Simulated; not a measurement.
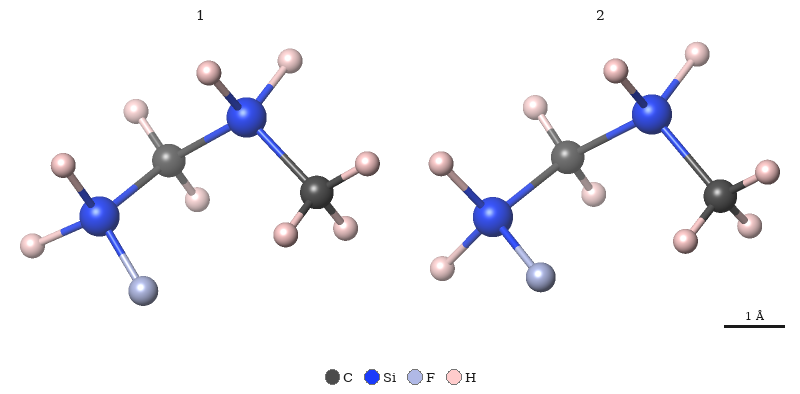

Two geometries of C2H9FSi2 (coarse preliminary run), drawn at one scale. One is the start of a relaxation, the other its converged end. A ball-and-stick model, seen at a tilt.

These are results of RKS PBE-D4/def2-SVP, not measurements. (force threshold 0.03 eV/Å; at most 200 steps)

> Which of the two is the end point?

Structure 2 is the relaxed one. The start comes from a force field. The atom that moves furthest after the best rigid fit is the F atom (0.44 Å). Largest moves by element: F 0.44 Å, H 0.43 Å, Si 0.11 Å, C 0.09 Å. Near-neighbour distances that change, for instance: H–Si 1.429 → 1.508 Å, F–Si 1.583 → 1.652 Å, C–Si 1.814 → 1.872 Å, C–Si 1.834 → 1.886 Å. Among the angles between lasting bonds that change: Si–C–Si 108.2° → 114.6°, F–Si–H 111.8° → 107.4°, H–Si–H 105.8° → 110.2°. After 11 accepted moves (12 points after the start) the energy has fallen by 8.90 kcal/mol. The largest force component goes from 1.8 to 0.026 eV/Å. The line search rejected the trial step at point 4 of the run, counted from 0. The run took roughly 40 core-seconds on a shared host.
